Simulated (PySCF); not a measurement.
# One shape, several levels: C2H2O (ethenone)

Aim: a comparison of 6 runs (HF/6-31G*, HF/def2-SVP, B3LYP/6-31G*, B3LYP/def2-SVP, MP2/6-31G*) of C2H2O (ethenone). The job is set up through a Python script.

The results are computed with PySCF 2.14.0.

### Step 1. Starting point

C2H2O: 5 atoms, total charge 0, spin state singlet. As SMILES, `C=C=O`. The coordinates come from a PBE0-D4/def2-TZVP relaxation.

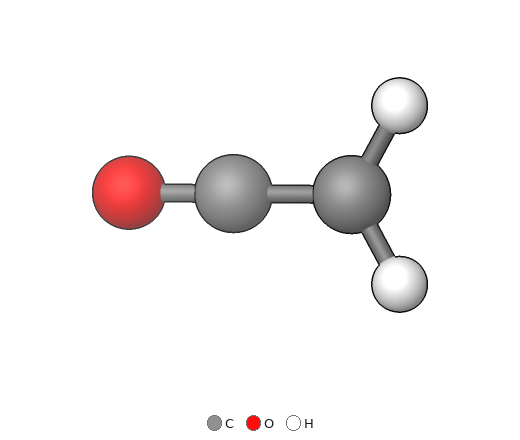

Viewed from a chosen angle; carbon grey, oxygen red, hydrogen white.

### Step 2. Energy and forces at HF/6-31G(d) (spherical functions) (run 1)

Input file run.py:

```python
import pyscf.grad
from pyscf import gto, scf

mol = gto.Mole()
mol.atom = [
    ('C', (-0.361800, 0.279000, -0.270700)),
    ('C', (0.535300, -0.429800, 0.362500)),
    ('O', (1.329000, -1.057000, 0.922700)),
    ('H', (-1.204100, -0.217300, -0.729100)),
    ('H', (-0.248500, 1.351400, -0.326800)),
]
mol.basis = '6-31g*'
mol.max_memory = 1860
mol.verbose = 4
mol.build()

mf = scf.RHF(mol)
mf.conv_tol = 1e-10
mf.kernel()
if not mf.converged:
    mf = mf.newton().run(mf.mo_coeff, mf.mo_occ)

e_tot = mf.e_tot
print(f'total energy: {e_tot:.8f} hartree')
grad = mf.Gradients().kernel()
mf.analyze()
```

On the command line:

```console
OMP_NUM_THREADS=1 python run.py
```

Log:

```text
PySCF version 2.14.0

[INPUT] num. atoms = 5
[INPUT] num. electrons = 22
[INPUT] charge = 0
[INPUT] spin (= nelec alpha-beta = 2S) = 0
[INPUT] symmetry False subgroup None
[INPUT] Mole.unit = angstrom
[INPUT] Symbol           X                Y                Z      unit          X                Y                Z       unit  Magmom
[INPUT]  1 C     -0.361800000000   0.279000000000  -0.270700000000 AA   -0.683702911868   0.527233588754  -0.511548861920 Bohr   0.0
[INPUT]  2 C      0.535300000000  -0.429800000000   0.362500000000 AA    1.011570394480  -0.812204288338   0.685025720155 Bohr   0.0
[INPUT]  3 O      1.329000000000  -1.057000000000   0.922700000000 AA    2.511446019547  -1.997440513665   1.743650295136 Bohr   0.0
[INPUT]  4 H     -1.204100000000  -0.217300000000  -0.729100000000 AA   -2.275419226589  -0.410637486868  -1.377799317420 Bohr   0.0
[INPUT]  5 H     -0.248500000000   1.351400000000  -0.326800000000 AA   -0.469596941954   2.553775884737  -0.617562497508 Bohr   0.0

[... 63 lines left out ...]
Nuclear Repulsion Energy =              58.789494039417455
[... 6 lines left out ...]
MO #1   energy= -20.6354517351557  occ= 2
[... 4 lines left out ...]
MO #6   energy= -0.753549559090171 occ= 2
[... 4 lines left out ...]
MO #11  energy= -0.360151524622373 occ= 2
[... 4 lines left out ...]
MO #16  energy= 0.370779213771827  occ= 0
[... 4 lines left out ...]
MO #21  energy= 0.847600160570788  occ= 0
[... 4 lines left out ...]
MO #26  energy= 1.18881301169328   occ= 0
[... 4 lines left out ...]
MO #31  energy= 1.66602272252044   occ= 0
[... 4 lines left out ...]
MO #36  energy= 2.04634275639421   occ= 0
[... 4 lines left out ...]
MO #41  energy= 2.51744337921556   occ= 0
[... 4 lines left out ...]
MO #46  energy= 3.65929102489615   occ= 0
[... 15 lines left out ...]
pop of  0 C 3dx2-y2       0.00153
pop of  1 C 1s            1.99998
pop of  1 C 2s            0.88689
pop of  1 C 3s            0.01727
pop of  1 C 2px           0.87630
pop of  1 C 2py           0.73284
pop of  1 C 2pz           0.91855
pop of  1 C 3px           0.01330
pop of  1 C 3py           0.00972
pop of  1 C 3pz           0.00813
pop of  1 C 3dxy          0.00313
pop of  1 C 3dyz          0.00266
pop of  1 C 3dz^2         0.00452
pop of  1 C 3dxz          0.00304
pop of  1 C 3dx2-y2       0.00383
pop of  2 O 1s            1.99999
pop of  2 O 2s            1.63997
pop of  2 O 3s            0.00890
pop of  2 O 2px           1.54978
pop of  2 O 2py           1.45752
pop of  2 O 2pz           1.66278
pop of  2 O 3px           0.00266
pop of  2 O 3py           0.00105
pop of  2 O 3pz           0.00399
pop of  2 O 3dxy          0.00564
pop of  2 O 3dyz          0.00352
pop of  2 O 3dz^2         0.00266
pop of  2 O 3dxz          0.00518
pop of  2 O 3dx2-y2       0.00400
pop of  3 H 1s            0.84265
pop of  3 H 2s            0.00943
pop of  4 H 1s            0.84266
pop of  4 H 2s            0.00943
 ** Mulliken atomic charges  **
charge of    0C =     -0.46803
charge of    1C =      0.51983
charge of    2O =     -0.34763
charge of    3H =      0.14792
charge of    4H =      0.14791
Dipole moment(X, Y, Z, Debye): -1.19469,  0.94410, -0.84315
```

It took 4.2 s on 1 thread of Intel Xeon at 2.70GHz, shared host; peak memory 0.12 GiB.

### Step 3. Energy and gradient at HF/def2-SVP (run 2)

Input file input.xyz:

```xyz
5

C     -0.361800     0.279000    -0.270700
C      0.535300    -0.429800     0.362500
O      1.329000    -1.057000     0.922700
H     -1.204100    -0.217300    -0.729100
H     -0.248500     1.351400    -0.326800
```

Input file input.py:

```python
import pyscf.grad
from pyscf import gto, scf

system = gto.Mole()
system.atom = 'input.xyz'
system.charge = 0
system.basis = 'def2-svp'
system.verbose = 4
system.max_memory = 1860
system.build()

hf = scf.RHF(system)
hf.conv_tol = 1e-10
hf.kernel()
if not hf.converged:
    hf = hf.newton().run(hf.mo_coeff, hf.mo_occ)

etot = hf.e_tot
print('Final energy', etot)
grad = hf.Gradients().kernel()
hf.analyze()
```

On the command line:

```console
OMP_NUM_THREADS=1 python input.py
```

Log:

```text
PySCF version 2.14.0

[INPUT] num. atoms = 5
[INPUT] num. electrons = 22
[INPUT] charge = 0
[INPUT] spin (= nelec alpha-beta = 2S) = 0
[INPUT] symmetry False subgroup None
[INPUT] Mole.unit = angstrom
[INPUT] Symbol           X                Y                Z      unit          X                Y                Z       unit  Magmom
[INPUT]  1 C     -0.361800000000   0.279000000000  -0.270700000000 AA   -0.683702911868   0.527233588754  -0.511548861920 Bohr   0.0
[INPUT]  2 C      0.535300000000  -0.429800000000   0.362500000000 AA    1.011570394480  -0.812204288338   0.685025720155 Bohr   0.0
[INPUT]  3 O      1.329000000000  -1.057000000000   0.922700000000 AA    2.511446019547  -1.997440513665   1.743650295136 Bohr   0.0
[INPUT]  4 H     -1.204100000000  -0.217300000000  -0.729100000000 AA   -2.275419226589  -0.410637486868  -1.377799317420 Bohr   0.0
[INPUT]  5 H     -0.248500000000   1.351400000000  -0.326800000000 AA   -0.469596941954   2.553775884737  -0.617562497508 Bohr   0.0

[... 65 lines left out ...]
Two-electron Energy =                  111.518815693629406
[... 7 lines left out ...]
MO #4   energy= -1.46391460369995  occ= 2
[... 5 lines left out ...]
MO #10  energy= -0.562289516571938 occ= 2
[... 5 lines left out ...]
MO #16  energy= 0.312244501073419  occ= 0
[... 5 lines left out ...]
MO #22  energy= 0.774082312563647  occ= 0
[... 5 lines left out ...]
MO #28  energy= 1.30221491119316   occ= 0
[... 5 lines left out ...]
MO #34  energy= 1.80619345658985   occ= 0
[... 5 lines left out ...]
MO #40  energy= 2.33616115615549   occ= 0
[... 5 lines left out ...]
MO #46  energy= 2.99591747664544   occ= 0
[... 5 lines left out ...]
MO #52  energy= 4.16415663099686   occ= 0
[... 21 lines left out ...]
pop of  1 C 2pz           0.91932
pop of  1 C 3px           0.01243
pop of  1 C 3py           0.00892
pop of  1 C 3pz           0.00745
pop of  1 C 3dxy          0.00326
pop of  1 C 3dyz          0.00281
pop of  1 C 3dz^2         0.00482
pop of  1 C 3dxz          0.00320
pop of  1 C 3dx2-y2       0.00430
pop of  2 O 1s            1.99997
pop of  2 O 2s            1.62848
pop of  2 O 3s            0.01075
pop of  2 O 2px           1.55674
pop of  2 O 2py           1.46215
pop of  2 O 2pz           1.66587
pop of  2 O 3px           0.00324
pop of  2 O 3py           0.00150
pop of  2 O 3pz           0.00420
pop of  2 O 3dxy          0.00432
pop of  2 O 3dyz          0.00266
pop of  2 O 3dz^2         0.00190
pop of  2 O 3dxz          0.00391
pop of  2 O 3dx2-y2       0.00286
pop of  3 H 1s            0.84666
pop of  3 H 2s            0.01075
pop of  3 H 2px           0.00135
pop of  3 H 2py           0.00039
pop of  3 H 2pz           0.00068
pop of  4 H 1s            0.84668
pop of  4 H 2s            0.01075
pop of  4 H 2px           0.00019
pop of  4 H 2py           0.00190
pop of  4 H 2pz           0.00034
 ** Mulliken atomic charges  **
charge of    0C =     -0.45725
charge of    1C =      0.52549
charge of    2O =     -0.34854
charge of    3H =      0.14016
charge of    4H =      0.14015
Dipole moment(X, Y, Z, Debye): -1.15500,  0.91275, -0.81514
```

Run time: 3 s. Hardware: 1 thread of Intel Xeon at 2.70GHz, shared host; peak memory 0.12 GiB.

Runs 3 to 4 aren't shown in full; the table further down has their settings and results.

### Step 4. Energy and gradient at B3LYP/def2-SVP (run 5)

input.xyz is that of step 3.

Input file input.py:

```python
from pyscf import gto, dft

molecule = gto.M(
    atom='input.xyz',
    verbose=4,
    basis='def2-svp',
    spin=0,
    charge=0,
    max_memory=1860,
)

myscf = dft.RKS(molecule, xc='b3lyp')
myscf.conv_tol = 1e-10
myscf.grids.level = 5
myscf.kernel()
if not myscf.converged:
    myscf = myscf.newton().run(myscf.mo_coeff, myscf.mo_occ)

etot = myscf.e_tot
print(f'total energy: {etot:.8f} hartree')
grad = myscf.nuc_grad_method().kernel()
myscf.analyze()
```

On the command line:

```console
OMP_NUM_THREADS=1 python input.py
```

Log:

```text
PySCF version 2.14.0

[INPUT] num. atoms = 5
[INPUT] num. electrons = 22
[INPUT] charge = 0
[INPUT] spin (= nelec alpha-beta = 2S) = 0
[INPUT] symmetry False subgroup None
[INPUT] Mole.unit = angstrom
[INPUT] Symbol           X                Y                Z      unit          X                Y                Z       unit  Magmom
[INPUT]  1 C     -0.361800000000   0.279000000000  -0.270700000000 AA   -0.683702911868   0.527233588754  -0.511548861920 Bohr   0.0
[INPUT]  2 C      0.535300000000  -0.429800000000   0.362500000000 AA    1.011570394480  -0.812204288338   0.685025720155 Bohr   0.0
[INPUT]  3 O      1.329000000000  -1.057000000000   0.922700000000 AA    2.511446019547  -1.997440513665   1.743650295136 Bohr   0.0
[INPUT]  4 H     -1.204100000000  -0.217300000000  -0.729100000000 AA   -2.275419226589  -0.410637486868  -1.377799317420 Bohr   0.0
[INPUT]  5 H     -0.248500000000   1.351400000000  -0.326800000000 AA   -0.469596941954   2.553775884737  -0.617562497508 Bohr   0.0

[... 78 lines left out ...]
Two-electron Energy =                  111.128406136505788
[... 7 lines left out ...]
MO #4   energy= -1.11289058356436  occ= 2
[... 5 lines left out ...]
MO #10  energy= -0.410311405031471 occ= 2
[... 5 lines left out ...]
MO #16  energy= 0.166295857620167  occ= 0
[... 5 lines left out ...]
MO #22  energy= 0.554229398179199  occ= 0
[... 5 lines left out ...]
MO #28  energy= 1.01555981586931   occ= 0
[... 5 lines left out ...]
MO #34  energy= 1.5442316083699    occ= 0
[... 5 lines left out ...]
MO #40  energy= 2.03161529527056   occ= 0
[... 5 lines left out ...]
MO #46  energy= 2.63107175203124   occ= 0
[... 5 lines left out ...]
MO #52  energy= 3.73432802977955   occ= 0
[... 21 lines left out ...]
pop of  1 C 2pz           0.96699
pop of  1 C 3px           0.01399
pop of  1 C 3py           0.01031
pop of  1 C 3pz           0.00830
pop of  1 C 3dxy          0.00206
pop of  1 C 3dyz          0.00182
pop of  1 C 3dz^2         0.00315
pop of  1 C 3dxz          0.00215
pop of  1 C 3dx2-y2       0.00268
pop of  2 O 1s            1.99992
pop of  2 O 2s            1.63518
pop of  2 O 3s            0.01155
pop of  2 O 2px           1.53185
pop of  2 O 2py           1.43385
pop of  2 O 2pz           1.62498
pop of  2 O 3px           0.00447
pop of  2 O 3py           0.00320
pop of  2 O 3pz           0.00439
pop of  2 O 3dxy          0.00397
pop of  2 O 3dyz          0.00238
pop of  2 O 3dz^2         0.00160
pop of  2 O 3dxz          0.00349
pop of  2 O 3dx2-y2       0.00218
pop of  3 H 1s            0.83931
pop of  3 H 2s            0.00960
pop of  3 H 2px           0.00093
pop of  3 H 2py           0.00029
pop of  3 H 2pz           0.00061
pop of  4 H 1s            0.83932
pop of  4 H 2s            0.00960
pop of  4 H 2px           0.00019
pop of  4 H 2py           0.00125
pop of  4 H 2pz           0.00039
 ** Mulliken atomic charges  **
charge of    0C =     -0.45143
charge of    1C =      0.41593
charge of    2O =     -0.26301
charge of    3H =      0.14926
charge of    4H =      0.14925
Dipole moment(X, Y, Z, Debye): -0.90197,  0.71279, -0.63655
```

Wall time 15 s (1 thread of Intel Xeon at 2.70GHz, shared host); peak memory 0.53 GiB.

### Step 5. Energy and forces at MP2/6-31G(d) (spherical functions) (run 6)

Input file geometry.xyz:

```xyz
5

C     -0.361800     0.279000    -0.270700
C      0.535300    -0.429800     0.362500
O      1.329000    -1.057000     0.922700
H     -1.204100    -0.217300    -0.729100
H     -0.248500     1.351400    -0.326800
```

Input file job.py:

```python
import pyscf.grad
from pyscf import gto, mp

mol = gto.M(
    atom='geometry.xyz',
    verbose=4,
    max_memory=1860,
    basis='6-31g*',
)

mf = mol.RHF()
mf.conv_tol = 1e-10
mf.kernel()
if not mf.converged:
    mf = mf.newton().run(mf.mo_coeff, mf.mo_occ)

pt = mp.MP2(mf, frozen=3).run()
etot = pt.e_tot
print('E = %.10f Eh' % etot)
grad = pt.Gradients().kernel()
mf.analyze()
```

On the command line:

```console
OMP_NUM_THREADS=1 python job.py
```

Log:

```text
PySCF version 2.14.0

[INPUT] num. atoms = 5
[INPUT] num. electrons = 22
[INPUT] charge = 0
[INPUT] spin (= nelec alpha-beta = 2S) = 0
[INPUT] symmetry False subgroup None
[INPUT] Mole.unit = angstrom
[INPUT] Symbol           X                Y                Z      unit          X                Y                Z       unit  Magmom
[INPUT]  1 C     -0.361800000000   0.279000000000  -0.270700000000 AA   -0.683702911868   0.527233588754  -0.511548861920 Bohr   0.0
[INPUT]  2 C      0.535300000000  -0.429800000000   0.362500000000 AA    1.011570394480  -0.812204288338   0.685025720155 Bohr   0.0
[INPUT]  3 O      1.329000000000  -1.057000000000   0.922700000000 AA    2.511446019547  -1.997440513665   1.743650295136 Bohr   0.0
[INPUT]  4 H     -1.204100000000  -0.217300000000  -0.729100000000 AA   -2.275419226589  -0.410637486868  -1.377799317420 Bohr   0.0
[INPUT]  5 H     -0.248500000000   1.351400000000  -0.326800000000 AA   -0.469596941954   2.553775884737  -0.617562497508 Bohr   0.0

[... 68 lines left out ...]
Nuclear Repulsion Energy =              58.789494039417455
[... 6 lines left out ...]
MO #1   energy= -20.6354517351557  occ= 2
[... 4 lines left out ...]
MO #6   energy= -0.753549559090171 occ= 2
[... 4 lines left out ...]
MO #11  energy= -0.360151524622373 occ= 2
[... 4 lines left out ...]
MO #16  energy= 0.370779213771827  occ= 0
[... 4 lines left out ...]
MO #21  energy= 0.847600160570788  occ= 0
[... 4 lines left out ...]
MO #26  energy= 1.18881301169328   occ= 0
[... 4 lines left out ...]
MO #31  energy= 1.66602272252044   occ= 0
[... 4 lines left out ...]
MO #36  energy= 2.04634275639421   occ= 0
[... 4 lines left out ...]
MO #41  energy= 2.51744337921556   occ= 0
[... 4 lines left out ...]
MO #46  energy= 3.65929102489615   occ= 0
[... 15 lines left out ...]
pop of  0 C 3dx2-y2       0.00153
pop of  1 C 1s            1.99998
pop of  1 C 2s            0.88689
pop of  1 C 3s            0.01727
pop of  1 C 2px           0.87630
pop of  1 C 2py           0.73284
pop of  1 C 2pz           0.91855
pop of  1 C 3px           0.01330
pop of  1 C 3py           0.00972
pop of  1 C 3pz           0.00813
pop of  1 C 3dxy          0.00313
pop of  1 C 3dyz          0.00266
pop of  1 C 3dz^2         0.00452
pop of  1 C 3dxz          0.00304
pop of  1 C 3dx2-y2       0.00383
pop of  2 O 1s            1.99999
pop of  2 O 2s            1.63997
pop of  2 O 3s            0.00890
pop of  2 O 2px           1.54978
pop of  2 O 2py           1.45752
pop of  2 O 2pz           1.66278
pop of  2 O 3px           0.00266
pop of  2 O 3py           0.00105
pop of  2 O 3pz           0.00399
pop of  2 O 3dxy          0.00564
pop of  2 O 3dyz          0.00352
pop of  2 O 3dz^2         0.00266
pop of  2 O 3dxz          0.00518
pop of  2 O 3dx2-y2       0.00400
pop of  3 H 1s            0.84265
pop of  3 H 2s            0.00943
pop of  4 H 1s            0.84266
pop of  4 H 2s            0.00943
 ** Mulliken atomic charges  **
charge of    0C =     -0.46803
charge of    1C =      0.51983
charge of    2O =     -0.34763
charge of    3H =      0.14792
charge of    4H =      0.14791
Dipole moment(X, Y, Z, Debye): -1.19469,  0.94410, -0.84315
```

It took 4.2 s on 1 thread of Intel Xeon at 2.70GHz, shared host; peak memory 0.17 GiB.

### Step 6. Overview of the runs

| run | level | integration grid | Cartesian functions | energy (Eh) | dipole moment (D) of the reference | HOMO energy (eV) | LUMO energy (eV) | wall time |
| --- | --- | --- | --- | --- | --- | --- | --- | --- |
| 1 | HF/6-31G* (spherical functions) | – | no | -151.723809 | 1.74 | -9.80 | 3.79 | 4.2 s |
| 2 | HF/def2-SVP | – | no | -151.608965 | 1.68 | -9.96 | 3.55 | 3 s |
| 3 | B3LYP/6-31G* (spherical functions) | 5 | no | -152.595039 | 1.40 | -6.51 | -0.84 | 15 s |
| 4 | B3LYP/6-31G* (Cartesian functions) | 5 | yes | -152.597912 | 1.41 | -6.51 | -0.84 | 19 s |
| 5 | B3LYP/def2-SVP | 5 | no | -152.487948 | 1.31 | -6.72 | -1.02 | 15 s |
| 6 | MP2/6-31G* (spherical functions) | – | no | -152.140348 | 1.74 | -9.80 | 3.79 | 4.2 s |

### Step 7. Outcome

```
                                          quantity          value
                               run 6: total energy  -152.14035 Eh
       run 6: dipole moment (Hartree–Fock density)         1.74 D
        run 6: HOMO energy (Hartree–Fock orbitals)       -9.80 eV
        run 6: LUMO energy (Hartree–Fock orbitals)        3.79 eV
      run 6: HOMO–LUMO gap (Hartree–Fock orbitals)       13.59 eV
run 6: correlation energy (3 core orbitals frozen)     -416.5 mEh
                   run 6: largest force on an atom     2.802 eV/Å
```

Over runs 1, 2, 3, 4, 5 the dipole moment (its size) runs from 1.31 D (B3LYP/def2-SVP) to 1.74 D (HF/6-31G*). The two ends differ in method and basis. Over runs 1, 2, 3, 4, 5 the HOMO–LUMO gap runs from 5.67 eV (B3LYP/6-31G*) to 13.59 eV (HF/6-31G*). Exact exchange widens orbital gaps. All runs together took 61 s, the longest 19 s.
